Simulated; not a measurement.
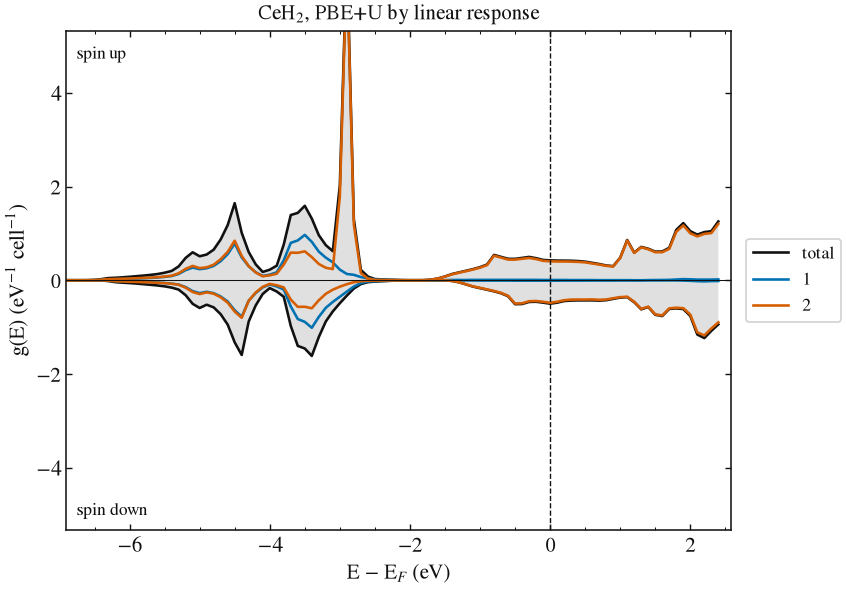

Density of states. Energies are counted from the Fermi level. The partial curves are projected on Löwdin-orthogonalised atomic shells. Spin-down states are drawn negative.

The material is CeH2, space group Fm-3m, 3 atoms in the cell, fluorite type.

DFT PBE+U by linear response, scalar-relativistic, plane waves, PAW, spin-polarised, 8×8×8 k mesh, Gaussian smearing of 0.05 eV.

> The numbered curves are projections. Which is which? The candidates: Ce, H.

1 is H; 2 is Ce.

> What is the density of states at the Fermi level?

It is a metal. The density of states at the Fermi level is about 0.91 per eV and cell (mean within 0.25 eV), or 0.3 per atom.

The run may have settled in a state above the lowest, so this need not be the ground state.

Run time: the run behind this (3 atoms in its input) took 1.7 min of wall time on 4 threads of AMD EPYC 7B13 (Zen 3), with a peak memory of 1.3 GiB. The host was shared, and the program was a development build.
